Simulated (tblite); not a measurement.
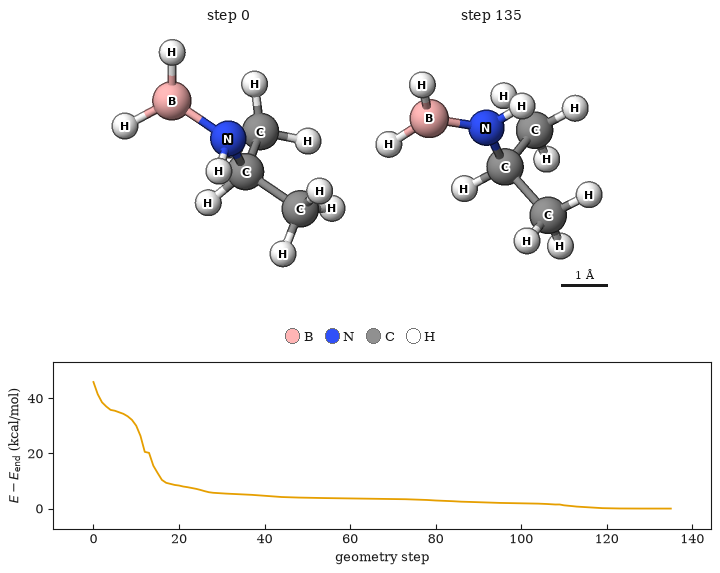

First and last geometry of a relaxation of C3H10BN, with the history of the run. A ball-and-stick model, seen from a free direction.

Method: tblite 0.8.0, GFN2-xTB geometry optimisation, gas phase. 

Q: What do the curves and the structures tell?

A: It converged. The energy falls by 45.9 kcal/mol in 135 geometry steps. The largest move after the best rigid fit is that of an H atom, 1.79 Å. By element the largest moves are H 1.79 Å, B 0.60 Å, C 0.36 Å, N 0.36 Å. Some distances before and after: B–N 1.522 → 1.376 Å, H–N 1.050 → 1.011 Å, C–H 1.115 → 1.089 Å, B–H 1.198 → 1.172 Å. Bond angles that change, for instance: B–N–C 113.0° → 128.0°, B–N–H 107.8° → 120.7°, C–C–H 115.8° → 110.2°. Among other motions, groups turn about C–C by about 60°, C–C by about 45°. The run took 0.59 s on 1 thread of Arm Neoverse V1, on a shared host.
